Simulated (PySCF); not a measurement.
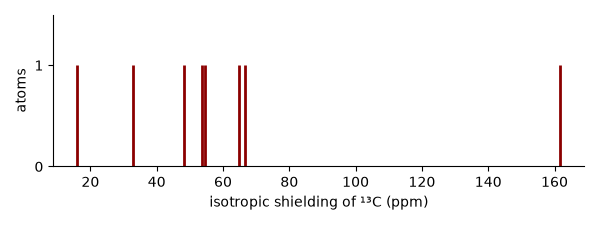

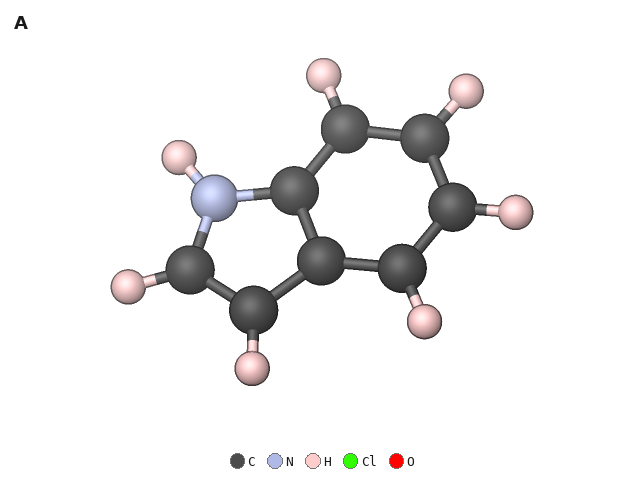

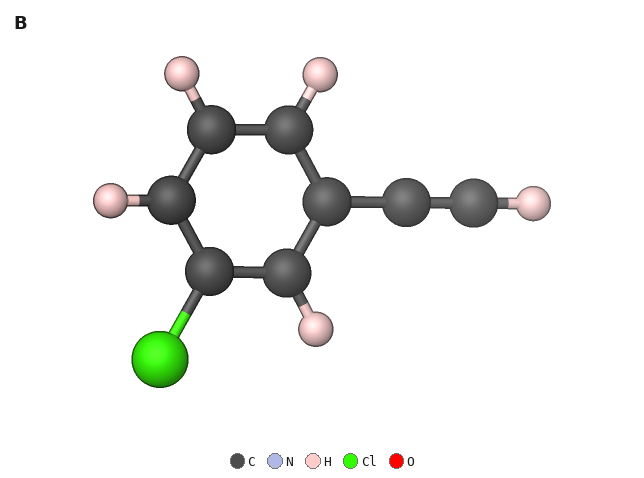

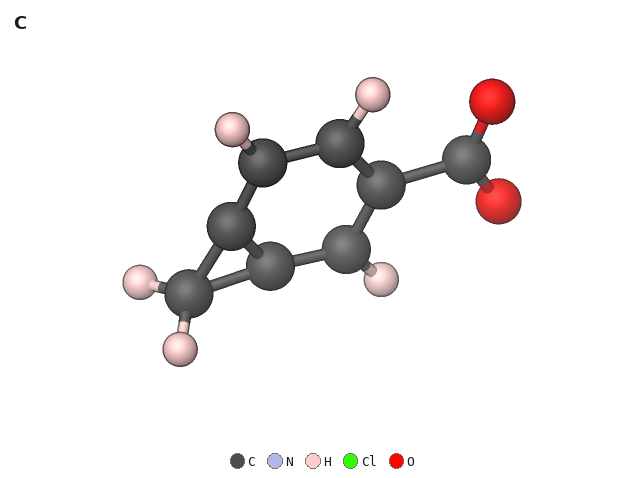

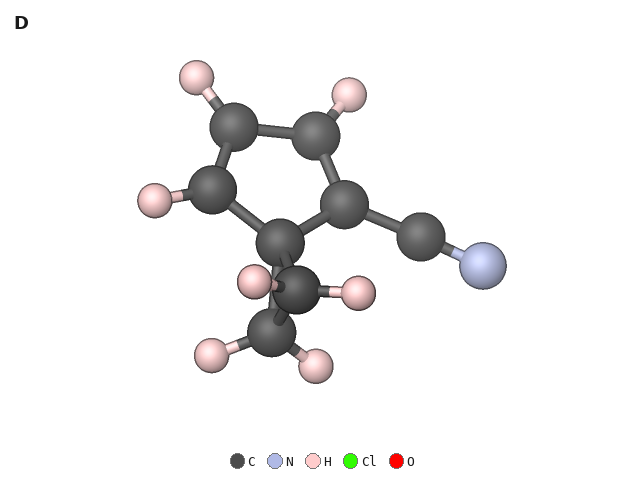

The sticks are computed shieldings of one of the molecules, for one fixed geometry (PBE0-D3(BJ)/def2-SVP) with near-equal lines merged to their mean. Low shielding means a high chemical shift. Method: GIAO PBE0/pcSseg-1 NMR shielding, non-relativistic, IEF-PCM acetonitrile (PySCF 2.14.0).

> Match the spectrum to a structure.

C, `O=C([O-])c1ccc2c(c1)C2`. Its 8 C atoms give lines at 16.1, 32.7, 48.3, 53.5, 54.5, 64.9, 66.7, 161.7 ppm.

Run times: 4 timed runs behind this (PBE0/pcSseg-1 NMR shielding; inputs of 14 to 16 atoms) took 44 to 85 s of wall time each, on one thread (processor not recorded).
